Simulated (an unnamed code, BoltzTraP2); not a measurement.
**Strain and the band edges of Li3SI (invented, antiperovskite type)**

What does a small strain do to the gap and valleys of Li3SI (invented, antiperovskite type)? The cell was relaxed beforehand at this level; its volume lies 30.3 % under that of the starting entry.

Method: DFT LDA, scalar-relativistic, plane waves, PAW, in the unnamed code.

## Step 1: The starting structure

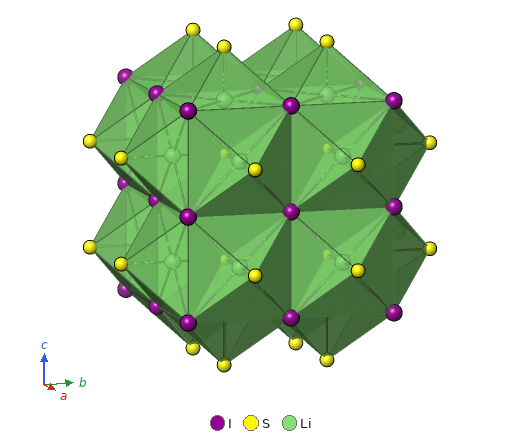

The starting structure, seen slightly off an axis (iodine purple, sulfur yellow, lithium green). 2×2×2 cells are drawn. Some periodic images of atoms are drawn too.

## Step 2: Tight relaxation

The runs that follow take small differences, which need a base closer to rest than an ordinary relaxation gives.

Contents of input.yaml:

```yaml
crystal:
  lattice:
    - [4.6102669576, 0.0, 0.0]
    - [0.0, 4.6102669576, 0.0]
    - [0.0, 0.0, 4.6102669576]
  atoms:
    - { symbol: I, position: [0.0, 0.0, 0.0] }
    - { symbol: S, position: [0.5, 0.5, 0.5] }
    - { symbol: Li, position: [0.5, 0.5, 0.0] }
    - { symbol: Li, position: [0.5, 0.0, 0.5] }
    - { symbol: Li, position: [0.0, 0.5, 0.5] }
kpoints:
  mp_grid: { grid: [6, 6, 6] }
hamiltonian:
  xc: lda
scf:
  occupations: { method: fixed }
output:
  forces: true
  stress: true
  eigenvalues: true
relax:
  adjacent_minimum: "off"
  f_tol: 0.001
  max_steps: 60
  cell: { stress_tol: 0.01 }
```

On the command line:

```
$ dft run input.yaml --threads 4 --pin off --max-ram 9216MiB --backend cpu --events-out ev --progress --plain --runs-dir out
```

Numbers of over 12 decimals in the logs are rounded to 6 here.

The program printed:

```text
Engine: dft, aarch64-unknown-linux-gnu
Pseudopotentials: kind: paw
Pseudopotential: I, paw, valence charge 17, recommended cutoff 420 eV (normal), I.paw
Pseudopotential: S, paw, valence charge 6, recommended cutoff 420 eV (normal), S.paw
Pseudopotential: Li, paw, valence charge 3, recommended cutoff 420 eV (normal), Li.paw
Functional definition: SPW92
  exchange = slater_x
  correlation = pw_c
[...]
F+E_penalty+E_count = -8836.67606223 eV   max|allowed force component| = 4.132e-30 eV/Å   (the final SCF, on the basis selected at the relaxed cell)
  cell:  # Å, volume = 97.9638 Å³
    - [4.609869, 0, 0]
    - [0, 4.609869, 0]
    - [0, 0, 4.609869]
  atoms:
    - { symbol: I, position: [0, 0, 0] }
    - { symbol: S, position: [0.5, 0.5, 0.5] }
    - { symbol: Li, position: [0.5, 0.5, 0.0] }
    - { symbol: Li, position: [0.5, 0, 0.5] }
    - { symbol: Li, position: [0, 0.5, 0.5] }
[key lines of the parts left out:]
SCF converged after 6 iterations
Free energy (F): -8836.676062 eV
Fermi energy:    3.541488 eV
P = ⅓ Tr σ = -0.0046 GPa (-0.046 kbar)
```

Run time: 1.9 s. Hardware: 4 threads of Arm Neoverse V2, shared host; peak memory 0.4 GiB; 6.4 s of CPU time.

Little changed from the start: no atom moved by 0.005 Å and no cell edge by 0.1 %.

Numbers from this step:

```
free energy                         : -8836.6761 eV
pressure                            : -0.004609 GPa
energy per atom                     : -1767.3352 eV
volume per atom                     : 19.59 Å³
VBM k                               : 0, -0.5, -0.5
CBM k                               : 0, -0.5, -0.5
gap on the ground-state mesh        : 3.226 eV
direct gap on the ground-state mesh : 3.226 eV
```

## Step 3: Curvature at the band edges

Central differences along 13 directions give the curvature at each extremum. Two step lengths are used, which the caption names.

Contents of input.yaml:

```yaml
crystal:
  lattice:
    - [4.6098687129, 0.0, 0.0]
    - [0.0, 4.6098687129, 0.0]
    - [0.0, 0.0, 4.6098687129]
  atoms:
    - { symbol: I, position: [0.0, 0.0, 0.0] }
    - { symbol: S, position: [0.5, 0.5, 0.5] }
    - { symbol: Li, position: [0.5, 0.5, 0.0] }
    - { symbol: Li, position: [0.5, 0.0, 0.5] }
    - { symbol: Li, position: [0.0, 0.5, 0.5] }
kpoints:
  mp_grid: { grid: [6, 6, 6] }
hamiltonian:
  xc: lda
scf:
  occupations: { method: gaussian, width: 0.01 }
  n_extra_bands: 11
output:
  eigenvalues: true
  eigenstates:
    kpoints:
      - [0.0, -0.5, -0.5]
      - [0.005869467, -0.5, -0.5]
      - [0.0, -0.494130533, -0.5]
      - [0.0, -0.5, -0.494130533]
      - [0.00415034, -0.49584966, -0.5]
      - [0.00415034, -0.50415034, -0.5]
      - [0.00415034, -0.5, -0.49584966]
      - [0.00415034, -0.5, -0.50415034]
      [... 151 more points cut here ...]
checkpoint:
  read: start.run
  write: ck
  compress: false
  write_wavefunctions: false
  write_every: 100000
```

The program printed:

```text
[...]
Crystal: 5 atoms, lattice volume = 97.964 Å³
Basis set: ecut = 420 eV, 1935 PW (Γ)
Bands: 27, of which v1, the nominal top of the filled ones, is band 16 counted from 1 (15 counted from 0)
Symmetry: 48 space group operations
[...]
k-points: 20 of 216
[...]
--- Band table (eV; the first three rows and the last of 20) ---
  k-point 0: bands = [... 12 lower, 1.1232, 3.2790, 3.2790, 3.2790, 7.3604, 8.0960, 8.0960, 11.8381, ... 7 higher]
  k-point 1: bands = [... 12 lower, 1.2498, 2.8852, 3.1299, 3.1299, 7.8528, 8.1238, 8.7079, 10.7894, ... 7 higher]
  k-point 2: bands = [... 12 lower, 1.6064, 2.2672, 2.7183, 2.7183, 8.1851, 8.7492, 10.2760, 10.3562, ... 7 higher]
  k-point 19: bands = [... 12 lower, 1.0630, 2.1504, 2.1504, 2.1504, 10.3179, 10.3179, 10.3179, 10.8093, ... 7 higher]
[key lines of the parts left out:]
SCF converged after 2 iterations
Free energy (F): -8836.676062 eV
Fermi energy:    5.154261 eV
```

The job ended after 3.4 s (4 threads; peak memory 0.46 GiB).

Numbers from this step:

```
gap                             : 3.225 eV
least direct gap at the extrema : 3.225 eV
```

Principal masses from central differences at 0.008 and 0.03 1/Å; none where several bands meet, where no mass tensor could be fitted or where the gap at the point is too small for a parabola. Band extrema:

```
      band  point  k1    k2    k3  valleys in the zone  degeneracy  E - E_VBM (eV)  direct gap there (eV)  m1 (m_e)  m2 (m_e)  m3 (m_e)  DOS mass of one valley (m_e)  conductivity mass (m_e)  non-parabolicity (1/eV)
conduction      M   0  -0.5  -0.5                    3           1           3.225                  3.225     0.196     0.442     0.442                         0.337                    0.311                        -
conduction      Γ   0     0     0                    1           1           3.819                  4.081     0.312     0.312     0.312                         0.312                    0.312                        -
   valence      M   0  -0.5  -0.5                    3           2               0                  3.225         -         -         -                             -                        -                        -
```

The refined gap is 3.225 eV, within a few meV of the value on the ground-state mesh. Spin–orbit coupling is left out, and with these heavy atoms it can move the edges and change the masses.

## Step 4: Strained cell: uniform, +0.5 %

Uniform scaling of the cell gives the volume potentials and the stiffness against it.

The cell differs from the one that the last finished run ended in (a 4.610 → 4.633 Å, b 4.610 → 4.633 Å, c 4.610 → 4.633 Å).

Contents of input.yaml:

```yaml
crystal:
  lattice:
    - [4.6329180564, 0.0, 0.0]
    - [0.0, 4.6329180564, 0.0]
    - [0.0, 0.0, 4.6329180564]
  atoms:
    - { symbol: I, position: [0.0, 0.0, 0.0] }
    - { symbol: S, position: [0.5, 0.5, 0.5] }
    - { symbol: Li, position: [0.5, 0.5, 0.0] }
    - { symbol: Li, position: [0.5, 0.0, 0.5] }
    - { symbol: Li, position: [0.0, 0.5, 0.5] }
kpoints:
  mp_grid: { grid: [4, 4, 4] }
hamiltonian:
  xc: lda
scf:
  occupations: { method: gaussian, width: 0.01 }
  n_extra_bands: 8
output:
  forces: true
  stress: true
  eigenvalues: true
  eigenstates:
    kpoints:
      - [0.0, 0.5, 0.5]
      - [0.5, 0.0, 0.5]
      - [0.5, 0.5, 0.0]
      - [0.0, 0.0, 0.0]
      - [0.0, 0.5, 0.5]
      - [0.5, 0.0, 0.5]
      - [0.5, 0.5, 0.0]
  write_potential: true
  volumetric_format: npy
```

The program printed:

```text
[...]
Crystal: 5 atoms, lattice volume = 99.441 Å³
Basis set: ecut = 420 eV, 1935 PW (Γ)
Bands: 24, of which v1, the nominal top of the filled ones, is band 16 counted from 1 (15 counted from 0)
Symmetry: 48 space group operations
[...]
k-points: 10 of 64
[...]
k-point 0: bands = [... 12 lower, 1.0368, 3.1444, 3.1444, 3.1444, 7.1594, 7.9688, 7.9688, 11.6924, ... 4 higher]
  k-point 1: bands = [... 12 lower, 1.3115, 2.4346, 2.8247, 2.8247, 8.0314, 8.0902, 9.2677, 10.3330, ... 4 higher]
  k-point 2: bands = [... 12 lower, 1.9245, 1.9245, 2.1544, 2.1544, 8.1037, 9.1612, 10.4039, 10.4039, ... 4 higher]
  k-point 9: bands = [... 12 lower, 0.9804, 2.0401, 2.0401, 2.0401, 10.1289, 10.1289, 10.1289, 10.6268, ... 4 higher]
[key lines of the parts left out:]
SCF converged after 6 iterations
Free energy (F): -8836.672317 eV
Fermi energy:    5.021657 eV
P = ⅓ Tr σ = -0.4626 GPa (-4.626 kbar)
```

Elapsed: 0.74 s, on 4 threads; peak memory 0.35 GiB; 2.2 s of CPU time.

A gap read on the k-mesh alone can miss the band edges.

From the run's Fermi level; bands 1 to 16 are filled. Levels at the listed points:

| k1 | k2 | k3 | band 14 (eV) | band 15 (eV) | band 16 (eV) | band 17 (eV) | band 18 (eV) | band 19 (eV) |
| --- | --- | --- | --- | --- | --- | --- | --- | --- |
| 0 | 0.5 | 0.5 | -2.615 | -1.621 | -1.621 | 1.621 | 3.304 | 3.484 |
| 0.5 | 0 | 0.5 | -2.615 | -1.621 | -1.621 | 1.621 | 3.304 | 3.484 |
| 0.5 | 0.5 | 0 | -2.615 | -1.621 | -1.621 | 1.621 | 3.304 | 3.484 |
| 0 | 0 | 0 | -1.877 | -1.877 | -1.877 | 2.138 | 2.947 | 2.947 |
| 0 | 0.5 | 0.5 | -2.615 | -1.621 | -1.621 | 1.621 | 3.304 | 3.484 |
| 0.5 | 0 | 0.5 | -2.615 | -1.621 | -1.621 | 1.621 | 3.304 | 3.484 |
| 0.5 | 0.5 | 0 | -2.615 | -1.621 | -1.621 | 1.621 | 3.304 | 3.484 |

The pressure is -0.46 GPa.

## Step 5: Strained cell: uniform, -0.5 %

The same strain reversed: the difference of the two runs gives the linear term.

The cell differs from the one that the last finished run ended in (a 4.633 → 4.587 Å, b 4.633 → 4.587 Å, c 4.633 → 4.587 Å).

input.yaml, as its differences from that of step 4:

```diff
@@ -2,5 +2,5 @@
   lattice:
-    - [4.6329180564, 0.0, 0.0]
-    - [0.0, 4.6329180564, 0.0]
-    - [0.0, 0.0, 4.6329180564]
+    - [4.5868193693, 0.0, 0.0]
+    - [0.0, 4.5868193693, 0.0]
+    - [0.0, 0.0, 4.5868193693]
   atoms:
```

The program printed:

```text
[...]
Crystal: 5 atoms, lattice volume = 96.502 Å³
Basis set: ecut = 420 eV, 1863 PW (Γ)
Bands: 24, of which v1, the nominal top of the filled ones, is band 16 counted from 1 (15 counted from 0)
Symmetry: 48 space group operations
[...]
k-points: 10 of 64
[...]
k-point 0: bands = [... 12 lower, 1.2118, 3.4178, 3.4178, 3.4178, 7.5670, 8.2263, 8.2263, 11.9867, ... 4 higher]
  k-point 1: bands = [... 12 lower, 1.4965, 2.6847, 3.0811, 3.0811, 8.2786, 8.4778, 9.6054, 10.6236, ... 4 higher]
  k-point 2: bands = [... 12 lower, 2.1273, 2.1273, 2.3850, 2.3850, 8.3380, 9.5479, 10.7232, 10.7232, ... 4 higher]
  k-point 9: bands = [... 12 lower, 1.1500, 2.2612, 2.2612, 2.2612, 10.5120, 10.5120, 10.5120, 10.9956, ... 4 higher]
[key lines of the parts left out:]
SCF converged after 6 iterations
Free energy (F): -8836.672185 eV
Fermi energy:    5.289942 eV
P = ⅓ Tr σ = 0.5013 GPa (5.013 kbar)
```

It took 0.73 s on 4 threads; peak memory 0.35 GiB; 2.2 s of CPU time.

From the run's Fermi level; bands 1 to 16 are filled. Levels at the listed points:

```
 k1   k2   k3  band 14 (eV)  band 15 (eV)  band 16 (eV)  band 17 (eV)  band 18 (eV)  band 19 (eV)
  0  0.5  0.5        -2.636        -1.605        -1.605         1.605         3.368          3.46
0.5    0  0.5        -2.636        -1.605        -1.605         1.605         3.368          3.46
0.5  0.5    0        -2.636        -1.605        -1.605         1.605         3.368          3.46
  0    0    0        -1.872        -1.872        -1.872         2.277         2.936         2.936
  0  0.5  0.5        -2.636        -1.605        -1.605         1.605         3.368          3.46
0.5    0  0.5        -2.636        -1.605        -1.605         1.605         3.368          3.46
0.5  0.5    0        -2.636        -1.605        -1.605         1.605         3.368          3.46
```

The pressure is 0.50 GPa.

The run ends at a pressure of 0.50 GPa.

## Step 6: Strained cell: along z, +0.5 %

A stretch along z lowers the symmetry: it can split degenerate edges and shift valleys on the z axis against those on x and y.

The cell differs from the one that the last finished run ended in (a 4.587 → 4.610 Å, b 4.587 → 4.610 Å, c 4.587 → 4.633 Å).

input.yaml, as its differences from that of step 5:

```diff
@@ -2,5 +2,5 @@
   lattice:
-    - [4.5868193693, 0.0, 0.0]
-    - [0.0, 4.5868193693, 0.0]
-    - [0.0, 0.0, 4.5868193693]
+    - [4.6098687129, 0.0, 0.0]
+    - [0.0, 4.6098687129, 0.0]
+    - [0.0, 0.0, 4.6329180564]
   atoms:
```

The program printed:

```text
[...]
Crystal: 5 atoms, lattice volume = 98.454 Å³
Basis set: ecut = 420 eV, 1935 PW (Γ)
Bands: 24, of which v1, the nominal top of the filled ones, is band 16 counted from 1 (15 counted from 0)
Symmetry: 16 space group operations
[...]
k-points: 18 of 64
[...]
k-point 0: bands = [... 12 lower, 1.1014, 3.2315, 3.2315, 3.2397, 7.2931, 8.0383, 8.0694, 11.7750, ... 4 higher]
  k-point 1: bands = [... 12 lower, 1.3768, 2.5248, 2.9058, 2.9058, 8.1263, 8.2195, 9.3471, 10.4468, ... 4 higher]
  k-point 2: bands = [... 12 lower, 1.9876, 1.9876, 2.2328, 2.2328, 8.1917, 9.2948, 10.5340, 10.5340, ... 4 higher]
  k-point 17: bands = [... 12 lower, 1.0465, 2.1115, 2.1115, 2.1155, 10.2163, 10.2740, 10.2740, 10.7310, ... 4 higher]
[key lines of the parts left out:]
SCF converged after 6 iterations
Free energy (F): -8836.673989 eV
Fermi energy:    5.103075 eV
P = ⅓ Tr σ = -0.1541 GPa (-1.541 kbar)
```

The job ended after 0.95 s (4 threads; peak memory 0.38 GiB; 3.1 s of CPU time).

From the run's Fermi level; bands 1 to 16 are filled. Levels at the listed points:

```csv
k1,k2,k3,band 14 (eV),band 15 (eV),band 16 (eV),band 17 (eV),band 18 (eV),band 19 (eV)
0,0.5,0.5,-2.61,-1.606,-1.603,1.632,3.339,3.494
0.5,0,0.5,-2.61,-1.606,-1.603,1.632,3.339,3.494
0.5,0.5,0,-2.625,-1.617,-1.617,1.603,3.32,3.46
0,0,0,-1.872,-1.872,-1.863,2.19,2.935,2.966
0,0.5,0.5,-2.61,-1.606,-1.603,1.632,3.339,3.494
0.5,0,0.5,-2.61,-1.606,-1.603,1.632,3.339,3.494
0.5,0.5,0,-2.625,-1.617,-1.617,1.603,3.32,3.46
```

At this level the gap is 3.21 eV on the k-mesh of the self-consistent run, which can miss the band edges.

## Step 7: Strained cell: along z, -0.5 %

The same strain reversed: the difference of the two runs gives the linear term.

The cell differs from the one that the last finished run ended in (c 4.633 → 4.587 Å).

input.yaml, as its differences from that of step 6:

```diff
@@ -4,3 +4,3 @@
     - [0.0, 4.6098687129, 0.0]
-    - [0.0, 0.0, 4.6329180564]
+    - [0.0, 0.0, 4.5868193693]
   atoms:
```

The program printed:

```text
[...]
Crystal: 5 atoms, lattice volume = 97.474 Å³
Basis set: ecut = 420 eV, 1919 PW (Γ)
Bands: 24, of which v1, the nominal top of the filled ones, is band 16 counted from 1 (15 counted from 0)
Symmetry: 16 space group operations
[...]
k-points: 18 of 64
[...]
k-point 0: bands = [... 12 lower, 1.1671, 3.3201, 3.3280, 3.3280, 7.4289, 8.1238, 8.1555, 11.8579, ... 4 higher]
  k-point 1: bands = [... 12 lower, 1.4294, 2.5918, 2.9977, 2.9977, 8.1818, 8.3461, 9.5230, 10.5075, ... 4 higher]
  k-point 2: bands = [... 12 lower, 2.0624, 2.0624, 2.3045, 2.3045, 8.2483, 9.4105, 10.5904, 10.5904, ... 4 higher]
  k-point 17: bands = [... 12 lower, 1.0980, 2.1840, 2.1877, 2.1877, 10.3630, 10.3630, 10.4214, 10.8624, ... 4 higher]
[key lines of the parts left out:]
SCF converged after 6 iterations
Free energy (F): -8836.673946 eV
Fermi energy:    5.198616 eV
P = ⅓ Tr σ = 0.1671 GPa (1.671 kbar)
```

Run time: 0.93 s. Hardware: 4 threads; peak memory 0.38 GiB.

From the run's Fermi level; bands 1 to 16 are filled. Levels at the listed points:

```csv
k1,k2,k3,band 14 (eV),band 15 (eV),band 16 (eV),band 17 (eV),band 18 (eV),band 19 (eV)
0,0.5,0.5,-2.634,-1.616,-1.613,1.601,3.341,3.456
0.5,0,0.5,-2.634,-1.616,-1.613,1.601,3.341,3.456
0.5,0.5,0,-2.618,-1.601,-1.601,1.631,3.36,3.493
0,0,0,-1.879,-1.871,-1.871,2.23,2.925,2.957
0,0.5,0.5,-2.634,-1.616,-1.613,1.601,3.341,3.456
0.5,0,0.5,-2.634,-1.616,-1.613,1.601,3.341,3.456
0.5,0.5,0,-2.618,-1.601,-1.601,1.631,3.36,3.493
```

The run ends at a pressure of 0.17 GPa.

## Step 8: Strained cell: shear along [111], +0.5 %

A shear along [111] gives the trigonal potential and C44.

The cell differs from the one that the last finished run ended in (c 4.587 → 4.610 Å, α 90.0 → 89.4°, β 90.0 → 89.4°, γ 90.0 → 89.4°).

input.yaml, as its differences from that of step 7:

```diff
@@ -2,5 +2,5 @@
   lattice:
-    - [4.6098687129, 0.0, 0.0]
-    - [0.0, 4.6098687129, 0.0]
-    - [0.0, 0.0, 4.5868193693]
+    - [4.6098687129, 0.0230493436, 0.0230493436]
+    - [0.0230493436, 4.6098687129, 0.0230493436]
+    - [0.0230493436, 0.0230493436, 4.6098687129]
   atoms:
```

The program printed:

```text
[...]
Crystal: 5 atoms, lattice volume = 97.956 Å³
Basis set: ecut = 420 eV, 1899 PW (Γ)
Bands: 24, of which v1, the nominal top of the filled ones, is band 16 counted from 1 (15 counted from 0)
Symmetry: 12 space group operations
[...]
k-points: 13 of 64
[...]
k-point 0: bands = [... 12 lower, 1.1526, 3.2246, 3.3085, 3.3085, 7.3605, 8.0977, 8.0977, 11.8179, ... 4 higher]
  k-point 1: bands = [... 12 lower, 1.4153, 2.5565, 2.9406, 2.9668, 8.1554, 8.2821, 9.4348, 10.4333, ... 4 higher]
  k-point 2: bands = [... 12 lower, 2.0282, 2.0336, 2.2546, 2.2833, 8.2216, 9.3492, 10.4859, 10.6446, ... 4 higher]
  k-point 12: bands = [... 12 lower, 1.0694, 2.1292, 2.1610, 2.1610, 10.2162, 10.3705, 10.3705, 10.7057, ... 4 higher]
[key lines of the parts left out:]
SCF converged after 6 iterations
Free energy (F): -8836.672809 eV
Fermi energy:    5.163979 eV
P = ⅓ Tr σ = 0.0084 GPa (0.084 kbar)
```

Elapsed: 0.83 s, on 4 threads; peak memory 0.36 GiB.

From the run's Fermi level; bands 1 to 16 are filled. Levels at the listed points:

```
 k1   k2   k3  band 14 (eV)  band 15 (eV)  band 16 (eV)  band 17 (eV)  band 18 (eV)  band 19 (eV)
  0  0.5  0.5        -2.634        -1.637        -1.603         1.603         3.304         3.467
0.5    0  0.5        -2.634        -1.637        -1.603         1.603         3.304         3.467
0.5  0.5    0        -2.634        -1.637        -1.603         1.603         3.304         3.467
  0    0    0        -1.939        -1.855        -1.855         2.196         2.934         2.934
  0  0.5  0.5        -2.634        -1.637        -1.603         1.603         3.304         3.467
0.5    0  0.5        -2.634        -1.637        -1.603         1.603         3.304         3.467
0.5  0.5    0        -2.634        -1.637        -1.603         1.603         3.304         3.467
```

The run ends at a pressure of 0.01 GPa.

[end of part 1 of 2]

[Launcher and loader lines and one remark on files are left out of these logs.]

[Logs are printed without paths, hosts, clocks, repeated set-up lines and the standing remarks that a program may print on its own settings, such as how far it seeks lower states.]

[Hosts, paths, dates, database ids (printed as entryN), source tags and the programs' standing remarks are cut or masked in the printed files.]
